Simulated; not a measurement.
**Ga4AsP3: a closer look at a trial structure**

Aim: for this structure of Ga4AsP3, get its elastic tensor and locate the band edges and the effective masses.

Computed with an electronic-structure code (DFT PBE, scalar-relativistic, plane waves, PAW, unless a step's input says otherwise).

1 further run of the same task is left out (set aside as unsound or not needed). Runs told in other sessions of the task aren't counted.

**1. The system as given**

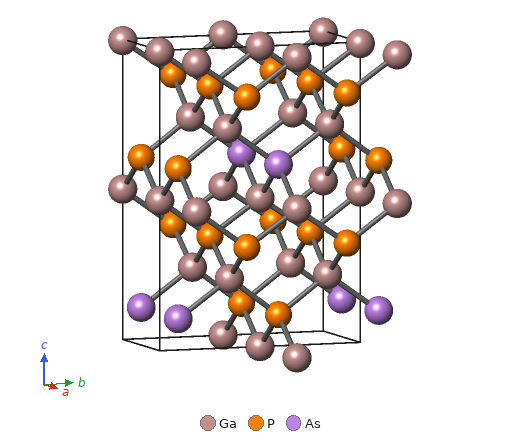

Start, viewed slightly off an axis; gallium pink, phosphorus orange, arsenic purple. 2×1×1 cells are drawn. Atoms on the faces are drawn again on the opposite ones. The cell drawn here is the conventional one.

Coordinates:

```cif
data_structure
_symmetry_space_group_name_H-M 'P 1'
_symmetry_Int_Tables_number 1
_cell_length_a 3.9343
_cell_length_b 6.8150
_cell_length_c 6.8150
_cell_angle_alpha 70.535
_cell_angle_beta 90.000
_cell_angle_gamma 90.000
_cell_volume 172.28
loop_
_atom_site_label
_atom_site_type_symbol
_atom_site_fract_x
_atom_site_fract_y
_atom_site_fract_z
_atom_site_occupancy
Ga1 Ga 0.00000 0.99507 0.99507 1
Ga2 Ga 0.50000 0.50726 0.99713 1
Ga3 Ga 0.50000 0.99713 0.50726 1
Ga4 Ga 0.00000 0.50029 0.50029 1
P1 P 0.00000 0.62487 0.12514 1
P2 P 0.00000 0.12514 0.62487 1
P3 P 0.50000 0.62505 0.62505 1
As1 As 0.50000 0.12519 0.12519 1
```

The cell was relaxed beforehand at this level, from a generated guess; it needn't be the stable form of this composition. At a tolerance of 0.02 Å it has space group Amm2 (No. 38); it has 21.54 Å³/atom, an uncorrected energy of -0.40 eV/atom over the elements and, on its mesh, gap 1.10 eV.

**2. Strained cells: the elastic tensor**

Input file input.yaml:

```yaml
crystal:
  lattice:
    - [3.9341249714, 0.0, 0.0]
    - [0.0, 3.9354909492, 5.5643161064]
    - [0.0, -3.9354909492, 5.5643161064]
  atoms:
    - { symbol: Ga, position: [0.0, 0.9950699118, 0.9950699118] }
    - { symbol: Ga, position: [0.5, 0.5072586663, 0.9971697243] }
    - { symbol: Ga, position: [0.5, 0.9971697243, 0.5072586663] }
    - { symbol: Ga, position: [0.0, 0.5003403092, 0.5003403092] }
    - { symbol: P, position: [0.0, 0.6248441006, 0.1251129414] }
    - { symbol: P, position: [0.0, 0.1251129414, 0.6248441006] }
    - { symbol: P, position: [0.5, 0.6250267453, 0.6250267453] }
    - { symbol: As, position: [0.5, 0.1251776012, 0.1251776012] }
basis:
  ecutwfc: 420
kpoints:
  mp_grid: { grid: [8, 4, 4] }
hamiltonian:
  xc: pbe
scf:
  occupations: { method: fixed }
output:
  forces: true
  stress: true
  eigenvalues: true
  polarization: {}
elastic:
  mode: relaxed_ion
  stencil: two_point
```

Started as:

```console
> dft run input.yaml --threads 4 --pin off --max-ram 8192MiB --backend cpu --events-out ev --progress --plain --runs-dir out
```

Output:

```text
Warning: RAYON_NUM_THREADS=4 ignored (pool sized by the plan → 4); use --threads N
Engine: dft, x86_64-unknown-linux-gnu
Pseudopotentials: kind: paw
Pseudopotential: Ga, paw, valence charge 13, recommended cutoff 420 eV (normal), Ga.paw
Pseudopotential: P, paw, valence charge 5, recommended cutoff 420 eV (normal), P.paw
Pseudopotential: As, paw, valence charge 15, recommended cutoff 420 eV (normal), As.paw
Functional definition: PBE
  parameter kappa = 0.804
  parameter beta = 0.06672455060314922
  exchange = pbe_x(kappa = kappa, mu = beta*pi^2/3)
  correlation = pbe_c(beta = beta)
Crystal: 8 atoms, lattice volume = 172.301 Å³
Basis set: ecut = 420 eV, 3379 PW (Γ), exchange–correlation on 54×96×96 points (8 copies of the dense FFT grid, shifted against one another)
Bands: 50, of which v1, the nominal top of the filled ones, is band 41 counted from 1 (40 counted from 0)
Symmetry: 4 space group operations
Space group: Amm2 (ITA 38), of the structure as read, at distance tolerance 5.6e-5 Å
k-points: 35 of 128 (time reversal used)
Non-local potential: Ga, projectors of the file, l = 0: 2, l = 1: 2, l = 2: 3, l = 3: 1
Non-local potential: P, projectors of the file, l = 0: 2, l = 1: 2, l = 2: 2
Non-local potential: As, projectors of the file, l = 0: 2, l = 1: 2, l = 2: 3, l = 3: 1
PAW form: soft (Blöchl's): semilocal exchange-correlation on the pseudo side does not see the compensation charge
PAW one-centre angular grid: Ga, 590 points (default); XC on 64 Gauss nodes
PAW one-centre angular grid: P, 110 points (default); XC on 64 Gauss nodes
PAW one-centre angular grid: As, 590 points (default); XC on 64 Gauss nodes
Initial density: superposition of atomic densities (neutral atoms: chi_scale 0, normalization atom), corrected by the library's trained network
Initial wavefunctions: pseudopotential atomic-orbital guess
Functional: x = pbe(κ = 0.804, μ = 0.2195149727645171), c = pbe(β = 0.06672455060314922)
SCF iter   1: F=—  HF=-22258.477726 eV  |F-HF|=—  |Δ(HF+E_count)|=         —  Δρ=1.53e-3  dr2=7.15e-3  ethr=1.77e-3  ⟨swp⟩=5.5  Hψ=5939  notcnv=0  defer=194
preconditioner: auto → Resta (q_TF=auto, 2.411 Å⁻¹)  ε∞=3.9  [insulator: Δε(μ)=1.105 eV  Ē_g=13.977 eV  n_scr=36 (ndim 8)  ℏωp=24.0 eV  f_vac=0.031  ε∞_Penn≈3.9]
SCF iter   2: F=—  HF=-22258.470731 eV  |F-HF|=—  |Δ(HF+E_count)|=   7.00e-3  Δρ=1.01e-3  dr2=2.08e-3  ethr=8.72e-6  ⟨swp⟩=3.0  Hψ=3548  notcnv=0  defer=245
SCF iter   3: F=—  HF=-22258.470572 eV  |F-HF|=—  |Δ(HF+E_count)|=   1.58e-4  Δρ=4.49e-4  dr2=6.08e-4  ethr=2.53e-6  ⟨swp⟩=2.0  Hψ=2963  notcnv=0  defer=245
SCF iter   4: F=—  HF=-22258.470730 eV  |F-HF|=—  |Δ(HF+E_count)|=   1.58e-4  Δρ=1.76e-4  dr2=6.82e-5  ethr=7.42e-7  ⟨swp⟩=2.0  Hψ=2241  notcnv=0  defer=244
SCF iter   5: F=—  HF=-22258.470793 eV  |F-HF|=—  |Δ(HF+E_count)|=   6.24e-5  Δρ=4.42e-5  dr2=4.39e-6  ethr=8.31e-8  ⟨swp⟩=2.0  Hψ=2892  notcnv=0  defer=229
SCF iter   6: F=—  HF=-22258.470798 eV  |F-HF|=—  |Δ(HF+E_count)|=   5.49e-6  Δρ=1.26e-5  dr2=2.40e-7  ethr=5.35e-9  ⟨swp⟩=2.3  Hψ=3097  notcnv=0  defer=225
SCF iter   7: F=—  HF=-22258.470798 eV  |F-HF|=—  |Δ(HF+E_count)|=   1.68e-8  Δρ=5.44e-6  dr2=4.27e-8  ethr=2.93e-10  ⟨swp⟩=3.0  Hψ=3260  notcnv=0  defer=225
SCF iter   8: F=—  HF=-22258.470798 eV  |F-HF|=—  |Δ(HF+E_count)|=   3.18e-8  Δρ=1.33e-6  dr2=2.79e-9  ethr=5.21e-11  ⟨swp⟩=2.0  Hψ=2892  notcnv=0  defer=225
SCF iter   9: F=—  HF=-22258.470798 eV  |F-HF|=—  |Δ(HF+E_count)|=   4.91e-9  Δρ=7.55e-7  dr2=7.17e-10  ethr=3.40e-12  ⟨swp⟩=2.1  Hψ=3073  notcnv=0  defer=226
SCF iter  10: F=—  HF=-22258.470798 eV  |F-HF|=—  |Δ(HF+E_count)|=   1.30e-9  Δρ=1.49e-7  dr2=6.83e-11  ethr=8.75e-13 (applied; sched 1.00e-12)  ⟨swp⟩=2.0  Hψ=3068  notcnv=0  defer=226
SCF iter  11: F=—  HF=-22258.470798 eV  |F-HF|=—  |Δ(HF+E_count)|=  7.28e-11  Δρ=6.13e-8  dr2=1.09e-11  ethr=8.33e-14 (applied; sched 1.00e-12)  ⟨swp⟩=2.3  Hψ=3089  notcnv=0  defer=226
SCF iter  12: F=—  HF=-22258.470798 eV  |F-HF|=—  |Δ(HF+E_count)|=  7.28e-12  Δρ=2.36e-8  dr2=2.08e-12  ethr=1.33e-14 (applied; sched 1.00e-12)  ⟨swp⟩=2.1  Hψ=3072  notcnv=0  defer=226
SCF iter  13: F=-22258.470798 eV  HF=-22258.470798 eV  |F-HF|=7.28e-12  |Δ(HF+E_count)|=  3.64e-12  Δρ=5.35e-9  dr2=6.62e-14  ethr=1.00e-12  ⟨swp⟩=13.2  Hψ=11039  notcnv=0
SCF 1 converged in 13 iterations: F = -22258.470798 eV  dr2 = 6.62e-14
relax step   1: F+E_penalty+E_count = -22258.47079828 eV  Δ(F+E_penalty+E_count) = +0.000e0 eV  max|allowed force component| = 2.179e-4 eV/Å  Δτ_max = 0.0000 Å  (13 SCF iters, accepted)
[... from here on, the SCF cycles and remarks between the steps are left out, and one step in 5 is shown ...]
relax step   2: F+E_penalty+E_count = -22258.47079828 eV  Δ(F+E_penalty+E_count) = -5.923e-9 eV  max|allowed force component| = 3.117e-5 eV/Å  Δτ_max = 0.0000 Å  (10 SCF iters, accepted)
relax step   3: F+E_penalty+E_count = -22258.47048263 eV  Δ(F+E_penalty+E_count) = -4.305e-6 eV  max|allowed force component| = 9.587e-4 eV/Å  Δτ_max = 0.0004 Å  (9 SCF iters, accepted)
relax step   2: F+E_penalty+E_count = -22258.47048665 eV  Δ(F+E_penalty+E_count) = -3.292e-5 eV  max|allowed force component| = 5.022e-3 eV/Å  Δτ_max = 0.0008 Å  (9 SCF iters, accepted)
relax step   1: F+E_penalty+E_count = -22258.47045082 eV  Δ(F+E_penalty+E_count) = +0.000e0 eV  max|allowed force component| = 1.493e-2 eV/Å  Δτ_max = 0.0000 Å  (14 SCF iters, accepted)
relax step   1: F+E_penalty+E_count = -22258.47044062 eV  Δ(F+E_penalty+E_count) = +0.000e0 eV  max|allowed force component| = 1.461e-2 eV/Å  Δτ_max = 0.0000 Å  (14 SCF iters, accepted)
relax step   1: F+E_penalty+E_count = -22258.47054705 eV  Δ(F+E_penalty+E_count) = +0.000e0 eV  max|allowed force component| = 1.179e-3 eV/Å  Δτ_max = 0.0000 Å  (14 SCF iters, accepted)
relax step   2: F+E_penalty+E_count = -22258.47054244 eV  Δ(F+E_penalty+E_count) = -3.148e-7 eV  max|allowed force component| = 3.963e-4 eV/Å  Δτ_max = 0.0002 Å  (9 SCF iters, accepted)
relax step   3: F+E_penalty+E_count = -22258.47066783 eV  Δ(F+E_penalty+E_count) = -4.432e-6 eV  max|allowed force component| = 9.080e-4 eV/Å  Δτ_max = 0.0004 Å  (9 SCF iters, accepted)
relax step   3: F+E_penalty+E_count = -22258.47066783 eV  Δ(F+E_penalty+E_count) = -4.432e-6 eV  max|allowed force component| = 9.080e-4 eV/Å  Δτ_max = 0.0004 Å  (9 SCF iters, accepted)
relax step   3: F+E_penalty+E_count = -22258.47066704 eV  Δ(F+E_penalty+E_count) = -4.075e-6 eV  max|allowed force component| = 1.155e-3 eV/Å  Δτ_max = 0.0005 Å  (9 SCF iters, accepted)
relax step   3: F+E_penalty+E_count = -22258.47066704 eV  Δ(F+E_penalty+E_count) = -4.075e-6 eV  max|allowed force component| = 1.155e-3 eV/Å  Δτ_max = 0.0005 Å  (9 SCF iters, accepted)
relax step   3: F+E_penalty+E_count = -22258.47072128 eV  Δ(F+E_penalty+E_count) = -5.995e-9 eV  max|allowed force component| = 3.586e-5 eV/Å  Δτ_max = 0.0001 Å  (7 SCF iters, accepted)
relax step   3: F+E_penalty+E_count = -22258.47072128 eV  Δ(F+E_penalty+E_count) = -5.977e-9 eV  max|allowed force component| = 3.586e-5 eV/Å  Δτ_max = 0.0001 Å  (7 SCF iters, accepted)
[... 8 lines left out ...]
SCF 71 converged in 7 iterations: F = -22258.470721 eV  dr2 = 3.94e-14
NSCF: frozen V_eff on 46 k-points
NSCF: frozen V_eff on 38 k-points
WARN: elastic: the piezoelectric tensor has entries that are no larger than their own uncertainty from the finite density of the strings, so this run does not tell them from zero: e33 = -2.7e-3 ± 1.8e-2 C/m². Raise `kpoints.mp_grid`, or `output.polarization.string_points` where it is set
SCF converged after 10 iterations
Free energy (F): -22258.470798 eV
Harris-Foulkes:  -22258.470798 eV  (|F-HF|=0.00e0)
Internal energy: -22258.470798 eV  (E = F + TS)
E sigma→0 (E₀):  -22258.470798 eV
Fermi energy:    7.027509 eV
--- Per-component energies (eV) ---
  E_band       = -519.175026
  E_kinetic    = 774.189447
  E_local      = -10995.649811  (includes V_loc(G=0)·N_el)
  E_nonlocal   = 1130.669188
  E_hartree    = 5250.782598
  E_xc         = -538.670795
  E_vxc        = -491.758148  (∫ρ·V_xc dr)
  E_paw        = -11500.214652  (= ΣΔE_a)
  E_vpaw       = -1438.190455  (= ΣTr[D̂ρ^β])
  E_aug_tail   = -0.000443  (compensation charges beyond the density's cutoff)
  E_ewald      = -6379.576330
  E_smearing   = -0.000000  (= −TS)
  E_closure    = -0.000000  (closes the sum)
  Σ components = -22258.470798   (vs F -22258.470798, Δ=0.00e0)
--- Forces (eV/Å), atoms counted from 1 ---
  atom   1  Ga     0.00000000     0.00000000    -0.00002856
  atom   2  Ga     0.00000000     0.00001683     0.00000049
  atom   3  Ga     0.00000000    -0.00001683     0.00000049
  atom   4  Ga     0.00000000     0.00000000     0.00003115
  atom   5  P     -0.00000000     0.00000073    -0.00001077
  atom   6  P     -0.00000000    -0.00000073    -0.00001077
  atom   7  P     -0.00000000     0.00000000     0.00002045
  atom   8  As    -0.00000000     0.00000000    -0.00000251
  max |Σ_I F_I| component: 2.85e-8 eV/Å
--- Stress (GPa, compression-positive) ---
        0.002947       0.000000       0.000000
        0.000000      -0.002393       0.000000
        0.000000       0.000000      -0.000329
  P = ⅓ Tr σ = 0.0001 GPa (0.001 kbar)
--- Band table (eV; the first three rows and the last of 35) ---
[... 4 lines left out ...]
--- Elastic constants: 6 strain directions × 2 members + reference (group order 4) ---
  dense FFT box of the reference and of every strained cell: 27×48×48
  strains applied: 11, 22, 33, 23, 13, 12; error gains: componentwise 1.00 (the most a stress slope's error grows in a printed constant), spectral 1.00 (1 for all six strains in a standard setting)
  reference relaxed by the batch: 2 steps; max|allowed force component| 2.18e-4 eV/Å at the deck's positions, 3.12e-5 at the last accepted step, 3.12e-5 by the solve of record
  largest displacement 3.1e-5 Å; the constants are those of the deck's cell at these positions:
  atoms:
    - { symbol: Ga, position: [-4.864472007501107e-22, 0.9950688791798828, 0.9950688791798828] }
    - { symbol: Ga, position: [0.49999999999999994, 0.507257003000046, 0.9971706363558187] }
    - { symbol: Ga, position: [0.49999999999999994, 0.9971706363558187, 0.507257003000046] }
    - { symbol: Ga, position: [1.088656532420201e-21, 0.5003426201777059, 0.5003426201777059] }
    - { symbol: P, position: [2.9315646023610245e-23, 0.62484335860576, 0.12511380785554124] }
    - { symbol: P, position: [2.9315646023634725e-23, 0.12511380785554124, 0.62484335860576] }
    - { symbol: P, position: [0.49999999999999994, 0.6250288919583411, 0.6250288919583411] }
    - { symbol: As, position: [0.49999999999999994, 0.12517480296690392, 0.12517480296690392] }
  C = ∂σ_k/∂η_j (tension-positive GPa; Voigt order 11 22 33 23 13 12):
       144.966     23.000     49.365      0.000     -0.000     -0.000
        22.980    145.154     49.607     -0.000     -0.000     -0.000
        49.374     49.609    118.424     -0.000     -0.000     -0.000
        -0.000     -0.000      0.000     60.799      0.000     -0.000
         0.000      0.000      0.000      0.000     60.770     -0.000
         0.000     -0.000      0.000      0.000     -0.000     34.381
  reference stress σ⁰ (GPa):     -0.003      0.002      0.000     -0.000     -0.000     -0.000
  C* (energy form; C + prestress term) asymmetry max|C*_kj − C*_jk| = 1.446e-2 GPa — a small one proves nothing (zero by symmetry where the batch's group is 432, −43m or m−3m); a large one is finite-difference/SCF noise where every solve meets its electron count
  moduli (Voigt/Reuss/Hill, GPa): K = 72.50/72.50/72.50   G = 50.30/46.57/48.43   E = 118.83   ν = 0.227
  mechanically stable: yes (min eigenvalue of sym C = 34.38 GPa)
  e, the proper piezoelectric tensor (elastic.mode: relaxed_ion; C/m²; rows x y z; Voigt order 11 22 33 23 13 12):
       0.00000    0.00000    0.00000    0.00000   -0.23966    0.00000
       0.00000    0.00000    0.00000    0.23305    0.00000   -0.00000
      -0.23297    0.23013   -0.00271   -0.00000   -0.00000   -0.00000
  ±, each entry's uncertainty from the finite density of the strings (C/m²), an estimate: the size of the correction for it that the entry includes:
       0.00000    0.00000    0.00000    0.00000    0.00573    0.00000
       0.00000    0.00000    0.00000    0.00639    0.00000    0.00000
       0.02312    0.01136    0.01786    0.00000    0.00000    0.00000
  NOT RESOLVED BY THE STRINGS, being no larger than its uncertainty from them: e33 = -2.7e-3 ± 1.8e-2 C/m² (raise kpoints.mp_grid, or output.polarization.string_points where it is set)
  the group's symmetry takes up to 3.1e-8 C/m² out of the measured responses: error of the strings' finite density and of the mesh across them, as far as it breaks the symmetry (raise kpoints.mp_grid and any string_points); the largest step of a string from the reference is 0.016 rad
  the stresses are not corrected for the forces that the relaxations left standing (`elastic.f_tol`)
  strain η (Voigt 11):  stress-route row diagonal C_11 = 144.97 GPa, energy-path curvature d²(F+E_count+ΔE)/dδ²/Ω₀ = 145.10 GPa
         δ    σ_11 (GPa)             F (eV)   n_scf  n_hpsi   n_pw
    -2.000e-3      -0.2945      -22258.4704828       7   25473   3382   relax 6 steps, max|allowed force component| 1.14e-5 eV/Å
     2.000e-3       0.2854      -22258.4704908       8   26581   3392   relax 6 steps, max|allowed force component| 1.63e-5 eV/Å
  strain η (Voigt 22):  stress-route row diagonal C_22 = 145.15 GPa, energy-path curvature d²(F+E_count+ΔE)/dδ²/Ω₀ = 145.29 GPa
         δ    σ_22 (GPa)             F (eV)   n_scf  n_hpsi   n_pw
    -2.000e-3      -0.2896      -22258.4704899       8   26544   3382   relax 5 steps, max|allowed force component| 4.93e-5 eV/Å
     2.000e-3       0.2911      -22258.4704783       8   26378   3400   relax 5 steps, max|allowed force component| 1.78e-5 eV/Å
  strain η (Voigt 33):  stress-route row diagonal C_33 = 118.42 GPa, energy-path curvature d²(F+E_count+ΔE)/dδ²/Ω₀ = 118.50 GPa
         δ    σ_33 (GPa)             F (eV)   n_scf  n_hpsi   n_pw
    -2.000e-3      -0.2370      -22258.4705474       8   26310   3379   relax 4 steps, max|allowed force component| 1.39e-5 eV/Å
     2.000e-3       0.2367      -22258.4705425       8   26576   3397   relax 4 steps, max|allowed force component| 2.34e-5 eV/Å
  strain η (Voigt 23):  stress-route row diagonal C_44 = 60.80 GPa, energy-path curvature d²(F+E_count+ΔE)/dδ²/Ω₀ = 60.86 GPa
         δ    σ_23 (GPa)             F (eV)   n_scf  n_hpsi   n_pw
    -2.000e-3      -0.1216      -22258.4706679       7   35564   3386   relax 5 steps, max|allowed force component| 4.18e-5 eV/Å
     2.000e-3       0.1216      -22258.4706679       7   35856   3386   relax 5 steps, max|allowed force component| 4.18e-5 eV/Å
  strain η (Voigt 13):  stress-route row diagonal C_55 = 60.77 GPa, energy-path curvature d²(F+E_count+ΔE)/dδ²/Ω₀ = 60.78 GPa
         δ    σ_13 (GPa)             F (eV)   n_scf  n_hpsi   n_pw
    -2.000e-3      -0.1215      -22258.4706673       7   31222   3386   relax 5 steps, max|allowed force component| 4.18e-5 eV/Å
     2.000e-3       0.1215      -22258.4706673       7   31391   3386   relax 5 steps, max|allowed force component| 4.18e-5 eV/Å
  strain η (Voigt 12):  stress-route row diagonal C_66 = 34.38 GPa, energy-path curvature d²(F+E_count+ΔE)/dδ²/Ω₀ = 34.42 GPa
         δ    σ_12 (GPa)             F (eV)   n_scf  n_hpsi   n_pw
    -2.000e-3      -0.0688      -22258.4707213       7   31513   3386   relax 3 steps, max|allowed force component| 3.59e-5 eV/Å
     2.000e-3       0.0688      -22258.4707213       7   31446   3386   relax 3 steps, max|allowed force component| 3.59e-5 eV/Å
--- Formal polarisation (Berry phase): one branch of a lattice of values; only differences between neighbouring runs are physical ---
  axis  mesh            electronic          ionic      p = total  spread (rad)  least overlap  resolved gap  δp at fixed H ≤   (phases in cycles; p mod 1; gap in eV; gap and δp judge the states as solved, not the mesh's step, its correction or the SCF's stop)
  b1    8×4×4           1.00000000    23.00000000    24.00000000      0.000000         0.8287        1.1036           9.6e-6
  b2    8×4×4           0.74977104    47.75046114    48.50023218      0.300282         0.7693        1.1036           7.8e-6
  b3    8×4×4           0.74977104    47.75046114    48.50023218      0.300282         0.7693        1.1036           7.8e-6
  quantum along a1:   0.02283281 e/Å² =    36.582189 µC/cm²
  quantum along a2:   0.03955511 e/Å² =    63.374275 µC/cm²
  quantum along a3:   0.03955511 e/Å² =    63.374275 µC/cm²
  P = (  0.54798735,  -0.00000000,   3.13254089) e/Å² = (  877.972530,    -0.000000,  5018.883812) µC/cm²  (mod the quanta)
```

Run time: 17 min. Hardware: 4 threads of Intel Xeon Platinum 8175M at 2.50GHz (Skylake/Cascade Lake), shared host; peak memory 0.95 GiB.

Derived from the tensor and the density, 4.305 g/cm³, with v_l = √((B+4G/3)/ρ), v_t = √(G/ρ), v_m = [(2/v_t³+1/v_l³)/3]^(−1/3) and Θ = (ħ/k_B)·v_m·(6π²n/V)^(1/3):

| quantity | value |
| --- | --- |
| bulk modulus B | 72.5 GPa |
| shear modulus G | 48.4 GPa |
| B/G | 1.50 |
| universal anisotropy index | 0.40 |
| sound speeds v_l, v_t | 5643, 3354 m/s |
| Debye temperature Θ | 397 K |

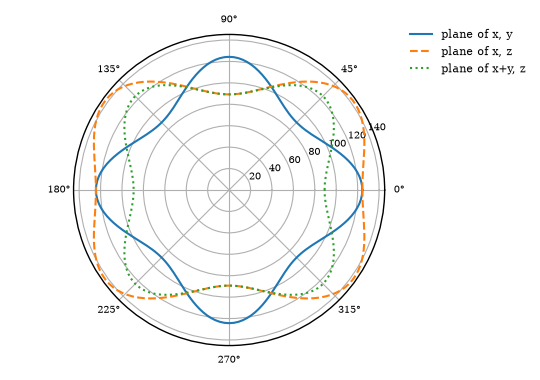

Young's modulus (GPa, as the radius) by direction in planes through the Cartesian axes; the angle runs from the first direction named to the second, and planes that repeat another are left out.

Proper relaxed-ion piezoelectric tensor e (C/m²; columns xx yy zz yz xz xy; signs follow the cell's orientation):

```
x    0.000  0.000  0.000  0.000 -0.240  0.000
y    0.000  0.000  0.000  0.233  0.000  0.000
z   -0.233  0.230 -0.003  0.000  0.000  0.000
```

Strain coefficients d = e·C⁻¹ (pC/N):

```
x    0.00  0.00  0.00  0.00 -3.94  0.00
y    0.00  0.00  0.00  3.83  0.00  0.00
z   -1.90  1.89 -0.02  0.00  0.00  0.00
```

**3. Seeking the band edges over the whole zone**

Input file input.yaml:

```yaml
crystal:
  lattice:
    - [3.934294, 0.0, 0.0]
    - [0.0, 3.934958, 5.564202]
    - [0.0, -3.934958, 5.564202]
  atoms:
    - { symbol: Ga, position: [0.0, 0.995069, 0.995069] }
    - { symbol: Ga, position: [0.5, 0.507261, 0.997126] }
    - { symbol: Ga, position: [0.5, 0.997126, 0.507261] }
    - { symbol: Ga, position: [0.0, 0.500293, 0.500293] }
    - { symbol: P, position: [0.0, 0.624873, 0.125141] }
    - { symbol: P, position: [0.0, 0.125141, 0.624873] }
    - { symbol: P, position: [0.5, 0.625048, 0.625048] }
    - { symbol: As, position: [0.5, 0.125189, 0.125189] }
basis:
  ecutwfc: 420
kpoints:
  mp_grid: { grid: [8, 4, 4] }
  band_path: { path: [VBM, CBM], npoints: 2 }
hamiltonian:
  xc: pbe
scf:
  occupations: { method: gaussian, width: 0.02 }
output:
  forces: false
  stress: false
  eigenvalues: true
checkpoint:
  read: start.run
  write: ck
  compress: false
  write_wavefunctions: false
  write_every: 100000
```

Started as:

```console
> dft run input.yaml --threads 4 --pin off --max-ram 8192MiB --backend cpu --events-out ev --progress --plain --runs-dir out
```

Output, cut to the lines that bear on the results:

```text
[...]
SCF converged after 3 iterations
Free energy (F): -22258.470778 eV
[...]
E sigma→0 (E₀):  -22258.470778 eV
Fermi energy:    7.581551 eV
[...]
--- Band table (eV; the first three rows and the last of 35) ---
[...]
```

Wall time 41 s (4 threads of Intel Xeon Platinum 8175M at 2.50GHz (Skylake/Cascade Lake), shared host); peak memory 0.68 GiB.

start.run is the saved state of the run that this one goes on from.

(Continued in part 2 of 2.)
